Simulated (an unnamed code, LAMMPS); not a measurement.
# Amorphous Al2O3 (155 atoms): where an added charge goes, part 2 of 4

Does an extra electron or hole in amorphous Al2O3 (155 atoms) stay spread out, or do the atoms trap it?

unnamed code; Kohn-Sham DFT, PBE, PAW (set soft_1), plane waves.

The cell: 62 Al and 93 O. The quench rate of 20 K/ps is orders of magnitude faster than experiment. The network of bonds at the start is that of the classical potential that made the cell. Only the Γ point is sampled, in a cell whose shortest periodic width is 12 Å.

So far. Step 2 (Single point at the start): The r.m.s. force at the start is 0.37 eV/Å. Step 3 (Relaxation): The relaxation converged after 15 steps, 3.70 eV below its start, with a largest force component of 0.017 eV/Å.

**4. Single point at the relaxed geometry**

The electronic structure is read at the final geometry, in a run of its own.

Input file input.yaml:

```yaml
crystal:
  lattice:
    - [12.2588, 0.0, 0.0]
    - [0.0, 12.2588, 0.0]
    - [0.0, 0.0, 12.2588]
  atoms:
    - { symbol: Al, position: [0.92869, 0.99816, 0.36978] }
    - { symbol: Al, position: [0.4026, 0.78045, 0.8988] }
    - { symbol: Al, position: [0.02171, 0.52931, 0.24255] }
    - { symbol: Al, position: [0.87231, 0.35062, 0.64956] }
    - { symbol: Al, position: [0.23771, 0.6286, 0.01967] }
    - { symbol: Al, position: [0.0627, 0.32493, 0.38711] }
    [... 143 atom lines left out ...]
    - { symbol: O, position: [0.21113, 0.04608, 0.10451] }
    - { symbol: O, position: [0.43222, 0.78974, 0.76101] }
    - { symbol: O, position: [0.41781, 0.35911, 0.8952] }
    - { symbol: O, position: [0.88165, 0.07419, 0.0774] }
    - { symbol: O, position: [0.82816, 0.95486, 0.63331] }
    - { symbol: O, position: [0.66074, 0.07575, 0.75012] }
kpoints:
  mp_grid: { grid: [1, 1, 1] }
hamiltonian:
  xc: pbe
  pseudopotentials: { kind: paw, paw: { folder: soft_1 } }
scf:
  occupations: { method: fixed }
output:
  forces: true
  stress: true
  populations: true
  dos:
    method: { smearing: { sigma: 0.15 } }
    de: 0.1
    projected: { site_lists: { Al: [Al], O: [O] } }
  eigenvalues: true
  write_density: true
  write_potential: true
  volumetric_format: npy
  elf: true
```

Launch:

```
$ dft run input.yaml --threads 4 --pin off --max-ram 8192MiB --backend cpu --events-out ev --progress --plain --runs-dir out
```

Numbers of over 12 decimals in the logs are rounded to 6 here.

Log:

```text
[...]
Crystal: 155 atoms, lattice volume = 1842.230 Å³
Basis set: ecut = 420 eV, 36041 PW (Γ), exchange–correlation on 180×180×180 points (8 copies of the dense FFT grid, shifted against one another)
Bands: 527, of which v1, the nominal top of the filled ones, is band 372 counted from 1 (371 counted from 0)
Symmetry: 1 space group operations
[...]
k-points: 1
[...]
SCF iter   1: F=—  HF=-86389.894230 eV  |F-HF|=—  |Δ(HF+E_count)|=         —  Δρ=1.24e-1  dr2=2.96e2  ethr=3.10e-3  ⟨swp⟩=5.0  Hψ=1803  notcnv=0  defer=151
[...]
SCF iter  13: F=-86309.693924 eV  HF=-86309.693924 eV  |F-HF|=6.52e-9  |Δ(HF+E_count)|=   8.36e-8  Δρ=9.92e-7  dr2=1.62e-8  ethr=1.34e-11  ⟨swp⟩=6.0  Hψ=2986  notcnv=0
SCF 1 converged in 13 iterations: F = -86309.693924 eV  dr2 = 1.62e-8
[...]
WARN: The input density's exchange-correlation potential varies sharply where the density is thin. Do not read a vacuum level from v_tot or v_xc, or from such a field of the output density. On a cell that repeats whose density bears no net charge and no dipole along the vacuum's axis use v_es (v_loc + v_h of the components); [...]
SCF converged after 13 iterations
Free energy (F): -86309.693924 eV
[...]
Internal energy: -86309.693924 eV  (E = F + TS)
E sigma→0 (E₀):  -86309.693924 eV
Fermi energy:    4.609866 eV
[...]
--- Forces (eV/Å), atoms counted from 1 ---
  atom   1  Al    -0.00004098     0.00153120    -0.00182096
  atom   2  Al     0.00440011     0.00275343    -0.00326096
  atom   3  Al    -0.01688874    -0.00044031     0.00179320
  atom   4  Al     0.00053633     0.00526442    -0.00122247
  atom   5  Al    -0.00421101    -0.00380804     0.00382329
  atom   6  Al    -0.00029717    -0.01175585     0.00235416
  atom   7  Al    -0.00065462     0.00575743     0.00361138
  atom   8  Al    -0.00560802    -0.00221534    -0.00366957
  atom   9  Al    -0.00416216    -0.00811720     0.00266716
  atom  10  Al    -0.00685255    -0.00492201     0.00630384
  atom  11  Al     0.00112251     0.00041856     0.00129960
  atom  12  Al    -0.00041410    -0.00136908    -0.00078132
  atom  13  Al    -0.00642172     0.00130947    -0.00358499
  atom  14  Al     0.00475853     0.00315557     0.00130395
[...]
atom 154  O     -0.00093744     0.00213605     0.00152275
  atom 155  O      0.00564370    -0.00253478     0.00073496
  max |Σ_I F_I| component: 5.38e-5 eV/Å
--- Stress (GPa, compression-positive) ---
       -0.661244      -0.470331      -0.526186
       -0.470332      -1.116910       0.714603
       -0.526185       0.714610      -0.795213
  P = ⅓ Tr σ = -0.8578 GPa (-8.578 kbar)
--- Band table (eV) ---
[...]
--- Löwdin populations: 155 sites ---
  site symbol       q [e]
     0     Al      1.6235
     1     Al      1.6711
     2     Al      1.6486
[...]
154      O      6.8303
  spilling = 0.008316 (of n_electrons = 744.000000)
```

The job ended after 65 s (4 threads of Arm Neoverse V1, shared host; peak memory 2.7 GiB).

The program notes that the exchange-correlation potential is rough where the density is thin.

The run gave:

- free energy: -86309.6939 eV
- free energy per atom: -556.8367 eV/atom
- SCF cycles: 13
- pressure: -0.8578 GPa
- r.m.s. force component: 0.0036 eV/Å
- longest force: 0.01699 eV/Å
- Fermi energy: 4.61 eV
- gap (highest filled to lowest empty level): 3.126 eV
- spilling of the projection: 0.008316

Löwdin charges by element and coordination (they lack the spilled electrons, 0.040 e an atom on average):

| element | coordination | atoms | mean charge (e) | spread | least | most |
| --- | --- | --- | --- | --- | --- | --- |
| Al | all | 62 | 1.35 | 0.0247 | 1.28 | 1.41 |
| Al | 4 | 42 | 1.36 | 0.0198 | 1.33 | 1.41 |
| Al | 5 | 18 | 1.33 | 0.014 | 1.30 | 1.35 |
| Al | 6 | 2 | 1.29 | 0.0093 | 1.28 | 1.30 |
| O | all | 93 | -0.833 | 0.0141 | -0.874 | -0.806 |
| O | 2 | 11 | -0.860 | 0.0087 | -0.874 | -0.846 |
| O | 3 | 80 | -0.830 | 0.01 | -0.853 | -0.806 |
| O | 4 | 2 | -0.823 | 0.0117 | -0.835 | -0.811 |

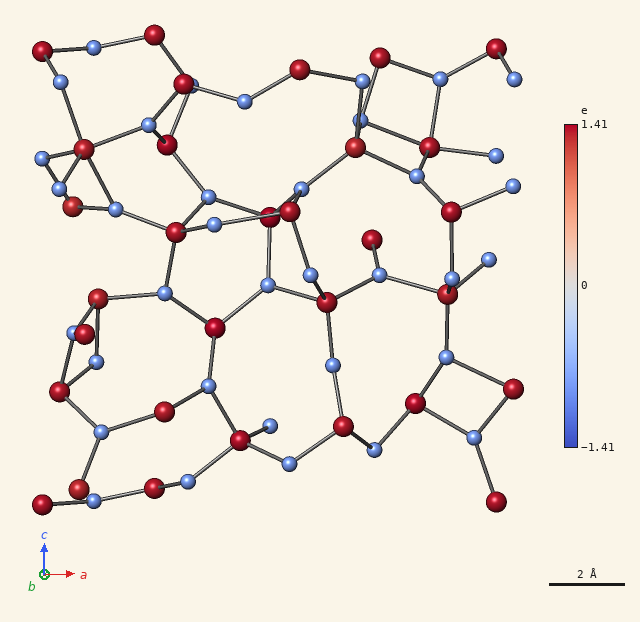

Atoms coloured by Löwdin charge. Drawn is a slice 4 Å thick, seen along the normal of the ac plane.

Density of states as counts of states in windows of 1 eV (from the Fermi level), total and the larger projections:

| from (eV) | to (eV) | total | O p | Al p | Al s |
| --- | --- | --- | --- | --- | --- |
| -10 | -8 | 0.0 | 0.0 | 0.0 | 0.0 |
| -8 | -7 | 2.8 | 2.1 | 0.2 | 0.5 |
| -7 | -6 | 53.4 | 40.0 | 3.6 | 8.5 |
| -6 | -5 | 64.6 | 49.5 | 7.6 | 5.6 |
| -5 | -4 | 84.6 | 68.2 | 11.3 | 2.9 |
| -4 | -3 | 102.2 | 88.4 | 9.9 | 1.5 |
| -3 | -2 | 106.9 | 98.3 | 5.5 | 0.7 |
| -2 | -1 | 102.5 | 97.2 | 2.8 | 0.3 |
| -1 | 0 | 39.9 | 38.2 | 0.9 | 0.1 |
| 0 | 1 | 1.2 | 1.2 | 0.0 | 0.0 |
| 1 | 2 | 0.0 | 0.0 | 0.0 | 0.0 |
| 2 | 3 | 0.1 | 0.0 | 0.0 | 0.1 |
| 3 | 4 | 1.9 | 0.0 | 0.1 | 1.1 |
| 4 | 5 | 9.1 | 1.3 | 3.1 | 2.4 |

With fixed occupations the program's Fermi level is the highest filled level; weight inside the gap is the broadening of levels at its edges.

Between -20 and -10 eV lie 186 more states.

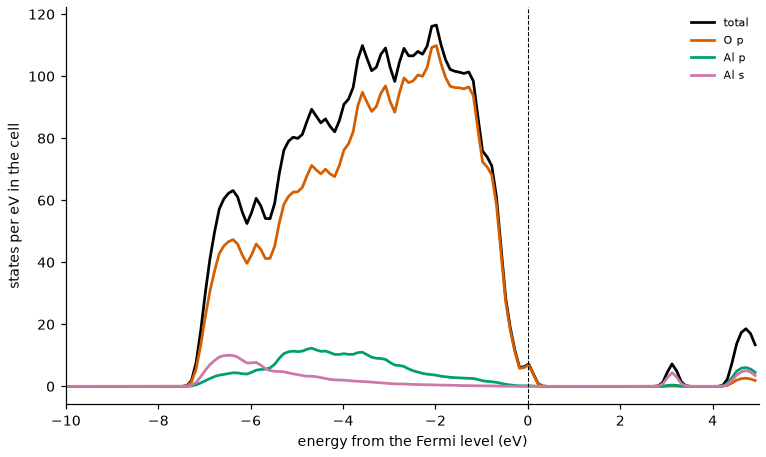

Total and projected density of states, with the broadening of the input.

The levels nearest the highest filled one (over half full), pooled over k-points and spins:

| level less the highest filled one (eV) | occupation |
| --- | --- |
| -0.622 | 2 |
| -0.583 | 2 |
| -0.530 | 2 |
| -0.407 | 2 |
| -0.319 | 2 |
| 0 | 2 |
| 3.13 | 0 |
| 4.49 | 0 |
| 4.61 | 0 |
| 4.72 | 0 |
| 4.81 | 0 |
| 4.95 | 0 |

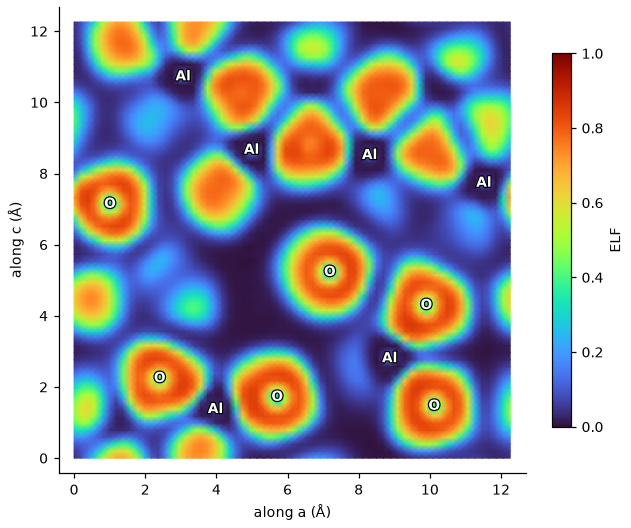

ELF in the ac plane at fractional y = 0.200, with atoms of Al and O within 0.2 Å of it. It is the smooth field of the valence electrons, not physical close to the nuclei. The map starts off the cell's origin, so that atoms lie inside it.

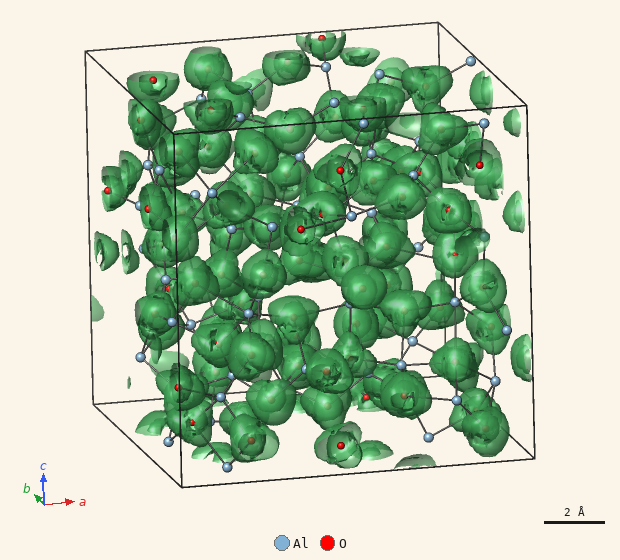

Surface of ELF = 0.79. Bonds to atoms that aren't drawn are left out.

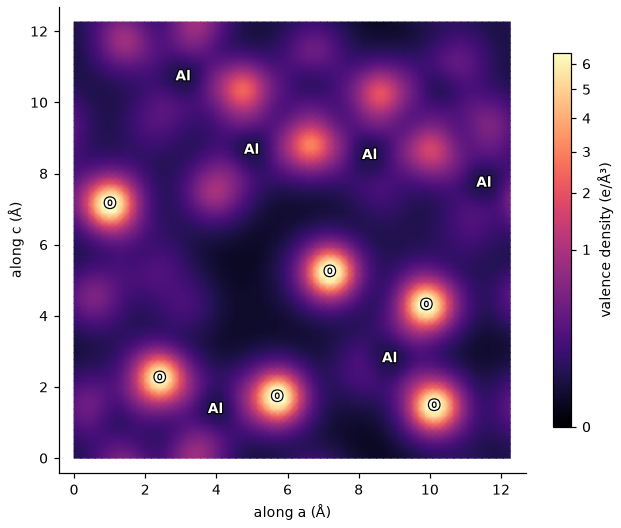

Valence density in the ac plane at fractional y = 0.200, with atoms of Al and O within 0.2 Å of it. It is the smooth field of the valence electrons, not physical close to the nuclei. The map starts off the cell's origin, so that atoms lie inside it. The colour scale is stretched toward low values.

Between filled and empty levels lie 3.13 eV (at Γ alone); a semilocal functional tends to put such gaps too low. In a disordered cell it changes from sample to sample, and tail or defect levels can set it. Mean Löwdin charges: Al +1.35, O -0.83 e (they miss 0.83 % of the electrons, so they add up to more than the cell's charge). The largest share in the top eV of filled states is O p (97 % of the projected weight), and in the lowest eV of empty states Al s (63 % of the projected weight).

**5. An extra electron, atoms held**

The electron count changes by one with the atoms held: a vertical process, on a uniform background, with spin and a narrow Fermi–Dirac smearing. Its energy against the neutral cell hangs on the program's zero of potential.

Input file input.yaml:

```yaml
crystal:
  lattice:
    - [12.2588, 0.0, 0.0]
    - [0.0, 12.2588, 0.0]
    - [0.0, 0.0, 12.2588]
  atoms:
    [... the 155 atom lines of step 4 ...]
total_charge: -1
kpoints:
  mp_grid: { grid: [1, 1, 1] }
hamiltonian:
  xc: pbe
  pseudopotentials: { kind: paw, paw: { folder: soft_1 } }
scf:
  occupations: { method: fermi_dirac, width: 0.01 }
  lower_state_search: "off"
output:
  forces: true
  stress: true
  populations: true
  dos:
    method: { smearing: { sigma: 0.15 } }
    de: 0.1
    projected: { site_lists: { Al: [Al], O: [O] } }
  eigenvalues: true
  write_density: true
  write_potential: true
  volumetric_format: npy
magnetization:
  spin_polarized: true
  initial_magnetization: 1
```

Log:

```text
[...]
Crystal: 155 atoms, lattice volume = 1842.230 Å³
Basis set: ecut = 420 eV, 36041 PW (Γ), exchange–correlation on 180×180×180 points (8 copies of the dense FFT grid, shifted against one another)
Bands: 528, of which v1, the nominal top of the filled ones, is band 373 counted from 1 (372 counted from 0)
Symmetry: 1 space group operations
[...]
k-points: 1
[...]
Starting moments: Σ|m| = 1 μB on 155 of 155 sites
[...]
SCF iter   1: F=—  HF=-86377.834469 eV  |F-HF|=—  |Δ(HF+E_count)|=         —  Δρ=6.09e-2 (↑6.04e-2 ↓6.09e-2)  dr2=2.82e2  dr2_m=1.83e-3  M=1.000 μB ∫|m|=1.002 μB  β_m=1.00  ethr=3.10e-3  ⟨swp⟩=6.0  Hψ=4096  notcnv=0  defer=232
[...]
spin=Collinear: Resta preconditioning applied to the charge; magnetization (m = ρ↑ − ρ↓) channel mixes plain (no charge-response kernel on spin).
SCF iter   2: F=—  HF=-86316.399295 eV  |F-HF|=—  |Δ(HF+E_count)|=         —  Δρ=2.63e-2 (↑2.62e-2 ↓2.63e-2)  dr2=6.11e1  dr2_m=4.62e-4  M=0.594 μB ∫|m|=0.630 μB  β_m=0.30  ethr=3.10e-3  ⟨swp⟩=2.0  Hψ=1972  notcnv=0  defer=300
[...]
SCF iter   7: F=—  HF=-86301.962910 eV  |F-HF|=—  |Δ(HF+E_count)|=   6.55e-2  Δρ=2.94e-4 (↑2.74e-4 ↓2.94e-4)  dr2=7.73e-3  dr2_m=4.03e-5  M=0.491 μB ∫|m|=0.519 μB  β_m=0.30  ethr=7.63e-6  ⟨swp⟩=3.0  Hψ=1338  notcnv=0  defer=299
[...]
spin-set hold released at iteration 7 (site moments contracting): the magnetisation degrees of freedom join the quasi-Newton model from the next iteration; the mixer history was flushed
SCF iter   8: F=—  HF=-86301.966073 eV  |F-HF|=—  |Δ(HF+E_count)|=   3.16e-3  Δρ=2.11e-4 (↑1.95e-4 ↓2.11e-4)  dr2=4.78e-3  dr2_m=2.43e-5  M=0.480 μB ∫|m|=0.507 μB  β_m=0.65  ethr=1.04e-6  ⟨swp⟩=2.0  Hψ=770  notcnv=0  defer=299
[...]
SCF iter  19: F=-86301.977504 eV  HF=-86301.977504 eV  |F-HF|=1.10e-8  |Δ(HF+E_count)|=   2.04e-7  Δρ=6.60e-7 (↑6.60e-7 ↓6.14e-7)  dr2=2.41e-8  dr2_m=3.57e-10  M=-0.006 μB ∫|m|=0.007 μB  ethr=6.13e-12  ⟨swp⟩=7.0  Hψ=7460  notcnv=0
SCF 1 converged in 19 iterations: F = -86301.977504 eV  dr2 = 2.41e-8
[...]
SCF converged after 19 iterations
Magnetization: -0.0064 μB (372.4968 up, 372.5032 down)
Absolute magnetization: 0.0067 μB (∫|ρ↑−ρ↓|, with the PAW one-centre terms)
[...]
Per-site moments (μB) at R_I (Å): [(-1.3170095107955482e-5, 0.725977), (-2.599673619335489e-6, 0.707044), (-1.1675637049756193e-5, 0.763210), (-1.1049762660886823e-5, 0.732847), (-3.031361066958621e-6, [...]
Free energy (F): -86301.977504 eV
[...]
Internal energy: -86301.963642 eV  (E = F + TS)
E sigma→0 (E₀):  -86301.970573 eV
Entropy (-TS):   -0.013863 eV (-0.089 meV/atom)
Fermi energy:    7.724280 eV
[...]
--- Forces (eV/Å), atoms counted from 1 ---
  atom   1  Al    -0.04657670    -0.05180019     0.01479476
  atom   2  Al     0.05427250    -0.01373878     0.01894416
  atom   3  Al    -0.09105537     0.01643043    -0.02718121
  atom   4  Al    -0.00848587    -0.00216720    -0.03881530
  atom   5  Al     0.00617446    -0.01380116     0.04771088
  atom   6  Al    -0.05141711    -0.02092615     0.03827761
  atom   7  Al    -0.03274332     0.00965833    -0.00438577
  atom   8  Al    -0.06125230    -0.00870345    -0.06448185
  atom   9  Al    -0.06620011    -0.04112719     0.05607507
  atom  10  Al    -0.06417241    -0.00407393     0.00838675
  atom  11  Al     0.03373414    -0.00895871    -0.00316127
  atom  12  Al    -0.07298291    -0.03116975     0.06651564
  atom  13  Al    -0.00824754     0.06793722     0.01535414
  atom  14  Al    -0.07182173     0.04268213    -0.05260874
[...]
atom 154  O     -0.01311277     0.00537728     0.02839491
  atom 155  O     -0.04167149    -0.00205074    -0.00620035
  max |Σ_I F_I| component: 5.12e-5 eV/Å
--- Stress (GPa, compression-positive) ---
       -0.469296      -0.485436      -0.520625
       -0.485437      -0.963642       0.702731
       -0.520625       0.702738      -0.622409
  P = ⅓ Tr σ = -0.6851 GPa (-6.851 kbar)
--- Band table (eV) ---
[...]
--- Löwdin populations: 155 sites ---
  site symbol       q [e]    m [muB]
     0     Al      1.6414    -0.0001
     1     Al      1.6805    -0.0001
     2     Al      1.6614    -0.0001
[...]
154      O      6.8322    -0.0000
  spilling = 0.008361 (of n_electrons = 745.000000)
```

Wall time 2.7 min (4 threads); peak memory 4.7 GiB.

The program notes that starting moments were not kept.

An extra electron, atoms held: the energy stands 7.72 eV above that of the reference. An odd electron should give 1 μB; this run ended with the carrier shared between both spins.

The levels nearest the highest filled one (over half full), pooled over k-points and spins:

| level less the highest filled one (eV) | occupation |
| --- | --- |
| -3.48 | 1 |
| -3.17 | 1 |
| -3.17 | 1 |
| 0 | 0.503 |
| 3.0e-4 | 0.497 |
| 1.38 | 0 |
| 1.39 | 0 |
| 1.50 | 0 |

**6. An extra electron, atoms relaxed**

The atoms now respond to the charge; the energy gained comes from screening by the atoms, from trapping if the charge localises, and from any strain left in the reference.

input.yaml, the sections that differ from step 5:

```yaml
output:
  forces: true
relax:
  f_tol: 0.05
  max_steps: 90
# crystal, total_charge, kpoints, hamiltonian, scf, magnetization: as in step 5
```

Log:

```text
[...]
Crystal: 155 atoms, lattice volume = 1842.230 Å³
Basis set: ecut = 420 eV, 36041 PW (Γ), exchange–correlation on 180×180×180 points (8 copies of the dense FFT grid, shifted against one another)
Bands: 528, of which v1, the nominal top of the filled ones, is band 373 counted from 1 (372 counted from 0)
Symmetry: 1 space group operations
[...]
k-points: 1
[...]
Starting moments: Σ|m| = 1 μB on 155 of 155 sites
[...]
SCF iter   1: F=—  HF=-86377.834468 eV  |F-HF|=—  |Δ(HF+E_count)|=         —  Δρ=6.09e-2 (↑6.04e-2 ↓6.09e-2)  dr2=2.82e2  dr2_m=1.83e-3  M=1.000 μB ∫|m|=1.002 μB  β_m=1.00  ethr=3.10e-3  ⟨swp⟩=6.0  Hψ=4096  notcnv=0  defer=232
[...]
SCF iter   2: F=—  HF=-86316.399297 eV  |F-HF|=—  |Δ(HF+E_count)|=         —  Δρ=2.63e-2 (↑2.62e-2 ↓2.63e-2)  dr2=6.11e1  dr2_m=4.62e-4  M=0.594 μB ∫|m|=0.630 μB  β_m=0.30  ethr=3.10e-3  ⟨swp⟩=2.0  Hψ=1972  notcnv=0  defer=300
[...]
SCF iter   7: F=—  HF=-86301.966608 eV  |F-HF|=—  |Δ(HF+E_count)|=   6.92e-2  Δρ=2.94e-4 (↑2.74e-4 ↓2.94e-4)  dr2=7.74e-3  dr2_m=4.05e-5  M=0.491 μB ∫|m|=0.519 μB  β_m=0.30  ethr=7.63e-6  ⟨swp⟩=3.0  Hψ=1610  notcnv=0  defer=299
[...]
SCF iter   9: F=—  HF=-86301.976507 eV  |F-HF|=—  |Δ(HF+E_count)|=   6.73e-3  Δρ=9.57e-5 (↑9.57e-5 ↓9.34e-5)  dr2=8.39e-4  dr2_m=4.76e-6  M=0.430 μB ∫|m|=0.454 μB  β_m=0.63  ethr=6.42e-7  ⟨swp⟩=2.5  Hψ=1323  notcnv=0  defer=299
[...]
SCF iter  15: F=-86301.977478 eV  HF=-86301.977476 eV  |F-HF|=2.03e-6  |Δ(HF+E_count)|=   2.38e-5  Δρ=6.58e-6 (↑6.58e-6 ↓6.16e-6)  dr2=5.97e-7  dr2_m=5.44e-7  M=0.192 μB ∫|m|=0.202 μB  β_m=0.98  ethr=1.83e-10  ⟨swp⟩=1.0  Hψ=3129  notcnv=0
SCF iter  16: F=-86301.977497 eV  HF=-86301.977497 eV  |F-HF|=8.52e-8  |Δ(HF+E_count)|=   2.09e-5  Δρ=4.51e-6 (↑4.34e-6 ↓4.51e-6)  dr2=6.55e-7  dr2_m=1.45e-7  M=0.104 μB ∫|m|=0.110 μB  ethr=8.02e-11  ⟨swp⟩=1.0  Hψ=3772  notcnv=0
SCF 1 converged in 16 iterations: F = -86301.977497 eV  dr2 = 6.55e-7
[...]
relax step   1: F+E_penalty+E_count = -86301.97749659 eV  Δ(F+E_penalty+E_count) = +0.000e0 eV  max|allowed force component| = 1.964e-1 eV/Å  Δτ_max = 0.0000 Å  (16 SCF iters, dr2 threshold 6.25e-5 eV, accepted)
[...]
relax step   2: F+E_penalty+E_count = -86301.98455390 eV  Δ(F+E_penalty+E_count) = -7.057e-3 eV  max|allowed force component| = 1.021e-1 eV/Å  Δτ_max = 0.0081 Å  (21 SCF iters, accepted)
[...]
relax step   3: F+E_penalty+E_count = -86301.98815517 eV  Δ(F+E_penalty+E_count) = -3.601e-3 eV  max|allowed force component| = 2.597e-2 eV/Å  Δτ_max = 0.0068 Å  (12 SCF iters, accepted)
SCF converged after 12 iterations
Magnetization: 0.0083 μB (372.5042 up, 372.4958 down)
Absolute magnetization: 0.0087 μB (∫|ρ↑−ρ↓|, with the PAW one-centre terms)
[...]
Per-site moments (μB) at R_I (Å): [(1.7356802605948077e-5, 0.726815), (3.1888398900163735e-6, 0.706522), (1.5162027686380857e-5, 0.762902), (1.4271562091439948e-5, 0.733358), (3.7629475567711826e-6, 0.696931), [...]
Free energy (F): -86301.988155 eV
[...]
Internal energy: -86301.974293 eV  (E = F + TS)
E sigma→0 (E₀):  -86301.981224 eV
Entropy (-TS):   -0.013862 eV (-0.089 meV/atom)
Fermi energy:    7.704175 eV
[...]
Σ components = -86301.988155   (vs F -86301.988155, Δ=0.00e0)
--- Forces (eV/Å), atoms counted from 1 ---
  atom   1  Al     0.00155058     0.00844685    -0.00782139
  atom   2  Al    -0.00903691     0.00123250     0.00131308
  atom   3  Al    -0.00706670    -0.00351641     0.01180205
  atom   4  Al    -0.00356007    -0.00053433     0.00835898
[...]
atom 155  O      0.00409076    -0.00083409     0.00249393
  max |Σ_I F_I| component: 3.67e-5 eV/Å
--- Relaxed structure (3 steps of the walk, 3 accepted, 0 SCFs on fresh bases) ---
  F+E_penalty+E_count = -86301.98815517 eV   max|allowed force component| = 2.597e-2 eV/Å
  atoms:
    - { symbol: Al, position: [0.928825, 0.997800, 0.369968] }
    - { symbol: Al, position: [0.402651, 0.780599, 0.898779] }
    - { symbol: Al, position: [0.021493, 0.529263, 0.242431] }
    - { symbol: Al, position: [0.872215, 0.350627, 0.649350] }
[...]
- { symbol: O, position: [0.660642, 0.075807, 0.750289] }
```

It took 5.4 min on 4 threads; peak memory 4.6 GiB; 21 min of CPU time.

The relaxation converged after 3 steps, 0.0107 eV below its start, with a largest force component of 0.026 eV/Å.

An extra electron, atoms relaxed: the energy stands 7.71 eV above that of the reference. An odd electron should give 1 μB; this run ended with the carrier shared between both spins.

(Continued in part 3 of 4.)

[Logs are printed without paths, hosts, clocks, repeated set-up lines and the standing remarks that a program may print on its own settings, such as how far it seeks lower states.]

[Hosts, paths, dates, database ids (printed as entryN), source tags and the programs' standing remarks are cut or masked in the printed files.]
